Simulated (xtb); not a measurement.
Run report: C$_{2}$F$_{6}$S, frequency calculation (part 1 of 2)

System: C$_{2}$F$_{6}$S, SMILES FC(F)(F)SC(F)(F)F.
Method: GFN2-xTB (xtb 6.7.1).

The geometry was optimised with GFN2-xTB.

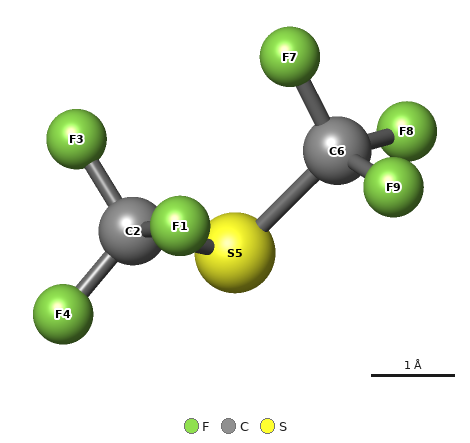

**Figure 1.** The structure (ball-and-stick view, seen at an oblique angle; atoms are numbered from 1 in the order of the input). Bond lengths as drawn: C–F 1.32 Å and C–S 1.85 Å.

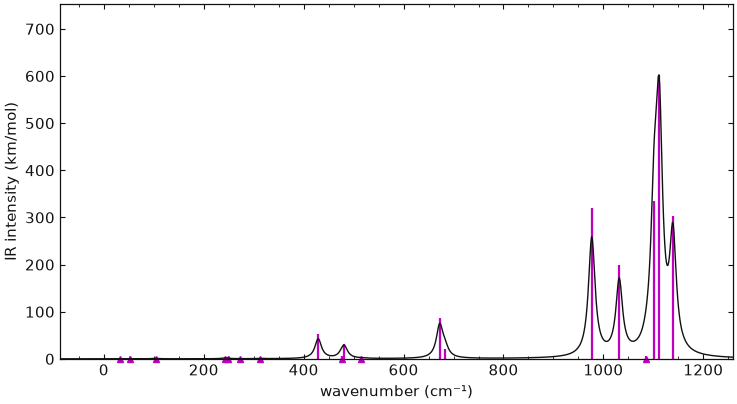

**Figure 2.** Harmonic infrared spectrum, unscaled: sticks (degenerate modes added up, dark ones marked on the axis) with a Lorentzian envelope of 16 cm⁻¹ full width, scaled to the tallest stick. 21 modes from 33 to 1139 cm⁻¹, none imaginary. The strongest line is at 1112 cm⁻¹ (603 km/mol).

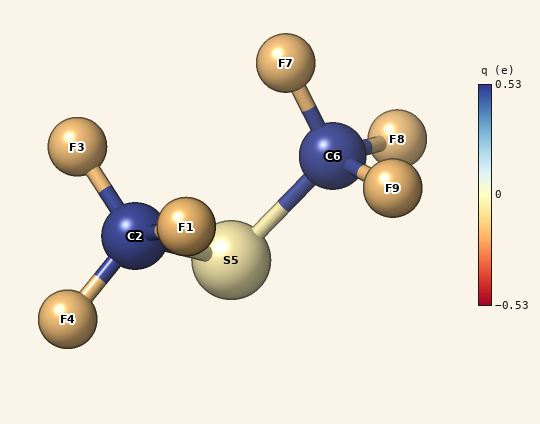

**Figure 3.** Mulliken charges, as the colour of each atom (ball-and-stick view, seen at a tilt; atoms are numbered from 1 in the order of the input). By element: F −0.16, C +0.51 and S −0.05 e.

These pictures come from the run below.

**Input (geom.xyz)**
```
9

F      1.25303400    -0.85183900     0.83619600
C      1.17794200    -0.58527800    -0.45913100
F      0.60128000    -1.61594600    -1.05877400
F      2.40321500    -0.45714000    -0.93660100
S      0.25544900     0.98795900    -0.77685200
C     -1.15331500     0.68059100     0.38418100
F     -1.61628200    -0.55529100     0.27062600
F     -2.12721700     1.52553200     0.09559300
F     -0.79410500     0.87143200     1.64476200
```

**File xtb.inp**
```
$symmetry
   desy=0.1
$end
```

Command:
```bash
xtb geom.xyz -I xtb.inp --gfn 2 --hess > out.txt
```

**Output**
```
* xtb version 6.7.1
   ID    Z sym.   atoms
    1    9 F      1, 3, 4, 7-9
    2    6 C      2, 6
    3   16 S      5

           -------------------------------------------------
          |                Calculation Setup                |
           -------------------------------------------------

          program call               : xtb geom.xyz -I xtb.inp --gfn 2 --hess
          coordinate file            : geom.xyz
          omp threads                :                     1

           -------------------------------------------------
          |                 G F N 2 - x T B                 |
           -------------------------------------------------

      * Hamiltonian:
        H0-scaling (s, p, d)           1.850000    2.230000    2.230000
        zeta-weighting                 0.500000
      * Dispersion:
        s8                             2.700000
        a1                             0.520000
        a2                             5.000000
        s9                             5.000000
      * Repulsion:
        kExp                           1.500000    1.000000
        rExp                           1.000000
      * Coulomb:
        alpha                          2.000000
        third order                    shell-resolved
        anisotropic                    true
        a3                             3.000000
        a5                             4.000000
        cn-shift                       1.200000
        cn-exp                         4.000000
        max-rad                        5.000000

          ...................................................
          :                      SETUP                      :
          :.................................................:
          :  # basis functions                  42          :
          :  # atomic orbitals                  41          :
          :  # shells                           19          :
          :  # electrons                        56          :
          :  max. iterations                   250          :
          :  Hamiltonian                  GFN2-xTB          :
          :  restarted?                      false          :
          :  GBSA solvation                  false          :
          :  PC potential                    false          :
          :  electronic temp.          300.0000000     K    :
          :  accuracy                    1.0000000          :
          :  -> integral cutoff          0.2500000E+02      :
          :  -> integral neglect         0.1000000E-07      :
          :  -> SCF convergence          0.1000000E-05 Eh   :
          :  -> wf. convergence          0.1000000E-03 e    :
          :  Broyden damping             0.4000000          :
          :  net charge                          0          :
          :  unpaired electrons                  0          :
          ...................................................

 iter      E             dE          RMSdq      gap      omega  full diag
   1    -35.8775064 -0.358775E+02  0.625E+00    5.26       0.0  T
   2    -35.9793253 -0.101819E+00  0.370E+00    4.36       1.0  T
   3    -35.9868403 -0.751505E-02  0.171E+00    4.32       1.0  T
   4    -35.9882857 -0.144541E-02  0.379E-01    4.13       1.0  T
   5    -35.9883122 -0.265066E-04  0.956E-02    4.16       1.0  T
   6    -35.9883139 -0.168580E-05  0.393E-02    4.17       1.0  T
   7    -35.9883142 -0.236584E-06  0.496E-03    4.17       6.7  T
   8    -35.9883142 -0.283628E-07  0.139E-03    4.17      24.0  T
   9    -35.9883142 -0.687418E-08  0.249E-04    4.17     133.9  T
  10    -35.9883142 -0.870131E-10  0.105E-04    4.17     318.8  T

   *** convergence criteria satisfied after 10 iterations ***

         #    Occupation            Energy/Eh            Energy/eV
      -------------------------------------------------------------
         1        2.0000           -0.9354544             -25.4550
       ...           ...                  ...                  ...
        22        2.0000           -0.5849031             -15.9160
        23        2.0000           -0.5847447             -15.9117
        24        2.0000           -0.5834958             -15.8777
        25        2.0000           -0.5832289             -15.8705
        26        2.0000           -0.5428346             -14.7713
        27        2.0000           -0.5353692             -14.5681
        28        2.0000           -0.4691553             -12.7664 (HOMO)
        29                         -0.3158870              -8.5957 (LUMO)
        30                         -0.2501820              -6.8078
        31                         -0.1218623              -3.3160
        32                         -0.1105498              -3.0082
        33                         -0.0912484              -2.4830
       ...                                ...                  ...
        41                          0.2730260               7.4294
      -------------------------------------------------------------
                  HL-Gap            0.1532683 Eh            4.1706 eV
             Fermi-level           -0.3925211 Eh          -10.6810 eV

 SCC (total)                   0 d,  0 h,  0 min,  0.022 sec
 SCC setup                      ...        0 min,  0.000 sec (  0.884%)
 Dispersion                     ...        0 min,  0.000 sec (  0.337%)
 classical contributions        ...        0 min,  0.000 sec (  0.150%)
 integral evaluation            ...        0 min,  0.004 sec ( 16.665%)
 iterations                     ...        0 min,  0.010 sec ( 46.544%)
 molecular gradient             ...        0 min,  0.007 sec ( 34.171%)
 printout                       ...        0 min,  0.000 sec (  1.126%)

         :::::::::::::::::::::::::::::::::::::::::::::::::::::
         ::                     SUMMARY                     ::
         :::::::::::::::::::::::::::::::::::::::::::::::::::::
         :: total energy             -35.903110697245 Eh    ::
         :: gradient norm              0.000179007618 Eh/a0 ::
         :: HOMO-LUMO gap              4.170644024112 eV    ::
         ::.................................................::
         :: SCC energy               -35.988311032125 Eh    ::
         :: -> isotropic ES            0.080411178543 Eh    ::
         :: -> anisotropic ES          0.011214616875 Eh    ::
         :: -> anisotropic XC         -0.035191258110 Eh    ::
         :: -> dispersion             -0.006406947932 Eh    ::
         :: repulsion energy           0.085200334880 Eh    ::
         :: add. restraining           0.000000000000 Eh    ::
         :: total charge               0.000000000000 e     ::
         :::::::::::::::::::::::::::::::::::::::::::::::::::::

           -------------------------------------------------
          |                Numerical Hessian                |
           -------------------------------------------------
step length          :   0.00500
SCC accuracy         :   0.30000
Hessian scale factor :   1.00000
frozen atoms in %    :   0.00000    0
RMS gradient         :   0.00018
estimated CPU  time      0.01 min

writing file <hessian>.

 projected vibrational frequencies (cm⁻¹)
eigval :       -0.00    -0.00    -0.00    -0.00    -0.00     0.00
eigval :       32.51    51.82   103.58   243.01   249.40   273.05
eigval :      313.47   429.08   429.13   476.10   476.27   481.25
eigval :      515.61   672.29   682.91   976.70  1031.65  1085.98
eigval :     1101.54  1111.69  1139.14
           -------------------------------------------------
          |                Property Printout                |
           -------------------------------------------------

    * Orbital Energies and Occupations
```

The xtb run behind this (9 atoms in its input) needed 0.95 s on one thread of Intel Xeon Platinum 8259CL (Skylake/Cascade Lake). The host was shared, so the time is rough.
